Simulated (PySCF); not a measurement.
**C4H8FNSi2: density, localisation and related maps**

```tsv
atom	x (Å)	y (Å)	z (Å)
N	1.4292	-3.0575	1.2014
C	1.0192	-2.1729	0.6013
C	0.5276	-1.0507	-0.1308
Si	1.5821	0.5512	0.1987
Si	-0.2194	1.9287	-0.3086
C	-1.4383	0.4621	-0.5673
C	-0.9211	-0.7204	0.2394
F	-0.9549	-0.3682	1.5823
H	0.5602	-1.3016	-1.1951
H	2.7323	0.4719	-0.7099
H	2.0834	0.4980	1.5705
H	-0.1614	2.7061	-1.5523
H	-0.7193	2.8004	0.7559
H	-2.4483	0.6964	-0.2332
H	-1.5069	0.1677	-1.6145
H	-1.5719	-1.6024	0.1511
```

Geometry: GFN2-xTB.

Theory: PySCF, wB97X-D/def2-SVPD, SCF density, gas phase.

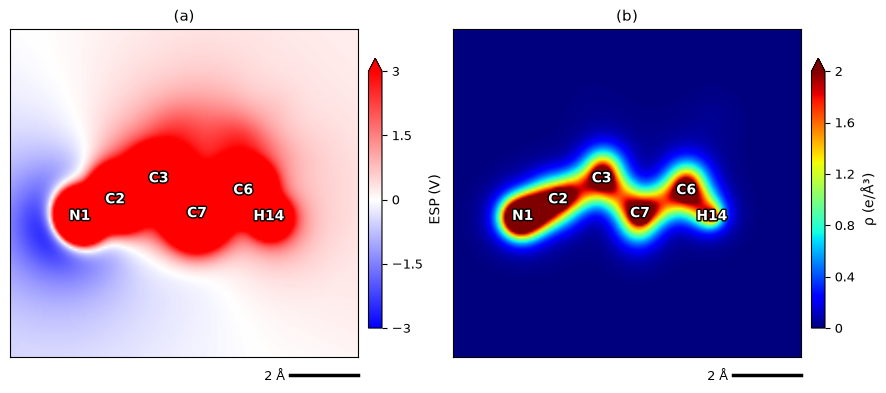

Figure 1. (a) electrostatic potential; (b) electron density on the plane of atoms C7, C6 and H14.

### Interpret the plot.

- The plane passes through N, C and H nuclei.
- C–N (1.14 Å): the density is about 3.6 e/Å³ at the midpoint.
- C–C (1.43 Å): ρ is about 1.9 e/Å³ halfway.
- C–H (1.09 Å): ρ at the midpoint is about 1.9 e/Å³.
- C–C (1.52 Å): ρ at the midpoint is about 1.7 e/Å³.
- In this plane, outside the dense part of the molecule, the potential is most negative (−2.4 V) near N1.

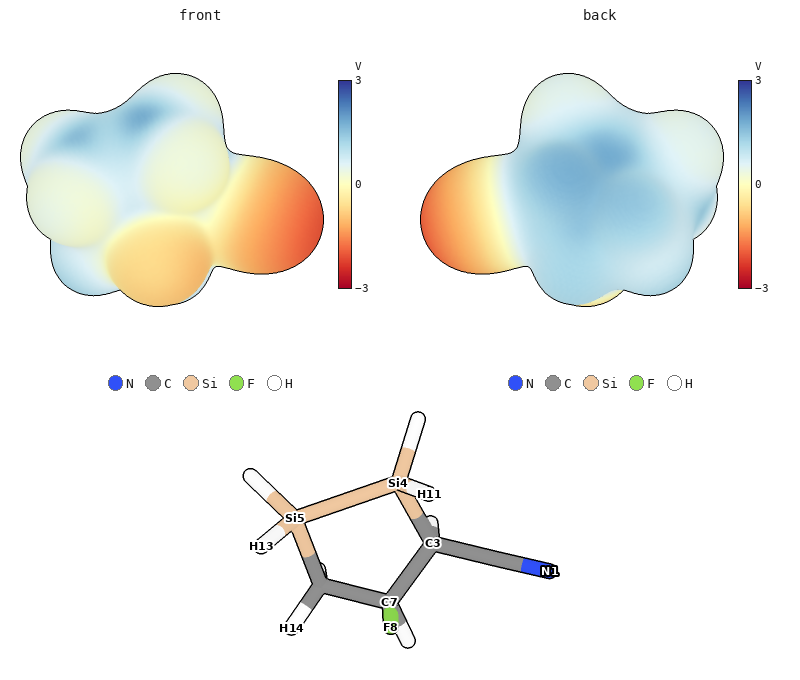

Figure 2. The molecular electrostatic potential painted on the density surface at 0.002 e/bohr³, seen from the front and from behind; the colour scale runs from red (negative) to blue (positive). The bare structure is drawn below in the same view.

### Which sites attract a positive test charge, and which a negative one?

A positive charge is drawn to the negative regions and a negative charge to the positive ones. The most negative region (about −2.0 V) lies over N1, the most positive (about +1.7 V) over Si4, Si5 and H9. N1 is a likely acceptor of a hydrogen bond.

The TDDFT wB97X-D/def2-SVPD run behind this (16 atoms in its input) needed 93 s of wall time on one thread of Intel Xeon Platinum 8488C, with a peak memory of 1 GiB. The host was shared, so the time is rough.
